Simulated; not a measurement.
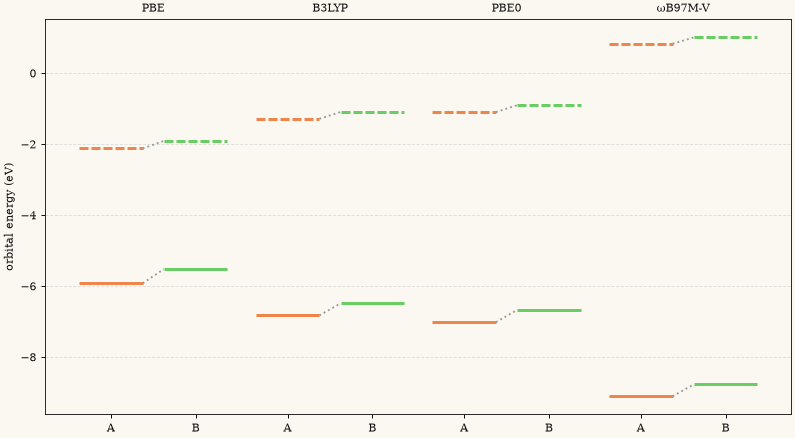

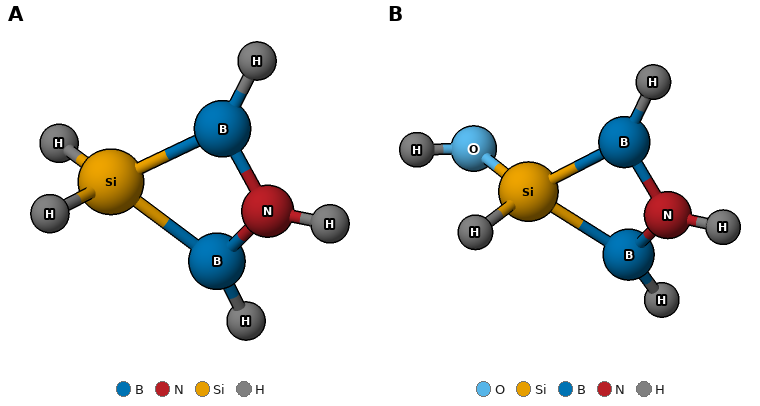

One change: A, B₂SiNH₅ (SMILES B1NB[SiH2]1), becomes B, B₂SiNH₅O (SMILES O[SiH]1BNB1). H on Si is replaced by OH. HOMO (solid) and LUMO (dashed) computed in def2-TZVPP at PBE0-D4/def2-TZVP geometries, both minima by their frequencies, gas phase. Empty levels above zero depend strongly on the basis.

**What does the change do to HOMO and LUMO?**

PBE: the HOMO rises by 0.40 eV, the LUMO rises by 0.21 eV, and the separation goes from 3.80 to 3.61 eV. B3LYP: the HOMO rises by 0.34 eV, the LUMO rises by 0.19 eV, and the separation goes from 5.54 to 5.39 eV. PBE0: the HOMO rises by 0.34 eV, the LUMO rises by 0.20 eV, and the separation goes from 5.92 to 5.77 eV. ωB97M-V: the HOMO rises by 0.34 eV, the LUMO rises by 0.18 eV, and the separation goes from 9.94 to 9.78 eV.

**Do the functionals agree on the effect?**

They agree on the direction for both levels; the HOMO shift lies between 0.34 and 0.40 eV and the LUMO shift between 0.18 and 0.21 eV, while the separations themselves differ by up to 6.2 eV between functionals.
